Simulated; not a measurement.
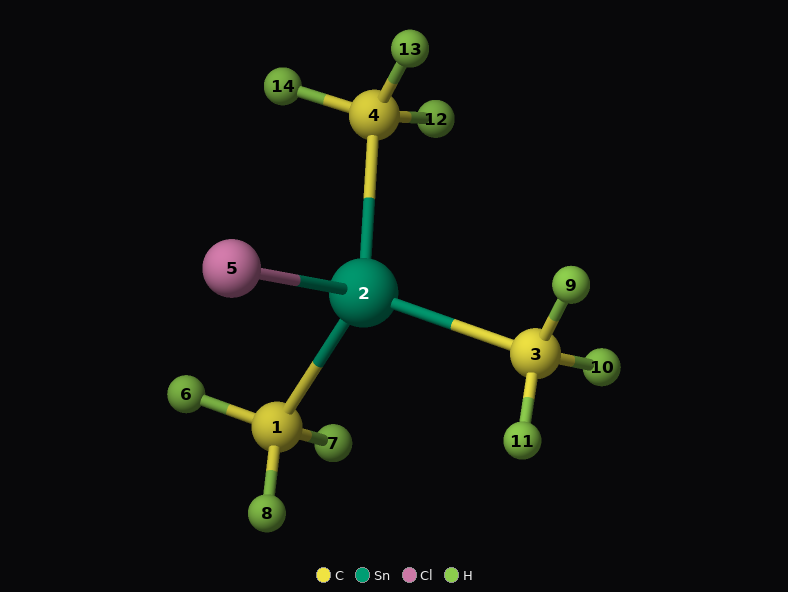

Numbered structure. Computed geometry: PBE-D4/def2-SVP optimisation. No frequency run is at hand to confirm it as a minimum.

### Describe the coordination of atom 2.

Sn2 has 4 neighbours (C1 at 2.17, C3 at 2.17, C4 at 2.17, Cl5 at 2.40 Å); the arrangement is tetrahedral.

### Describe the coordination of atom 1.

C1 has 4 neighbours (Sn2 at 2.17, H6 at 1.11, H7 at 1.11, H8 at 1.11 Å); the arrangement is tetrahedral.

The run behind this (14 atoms in its input) took 24 s (wall time) on 2 threads of AMD EPYC 7R13. The host was shared with other jobs. The program was a development build.
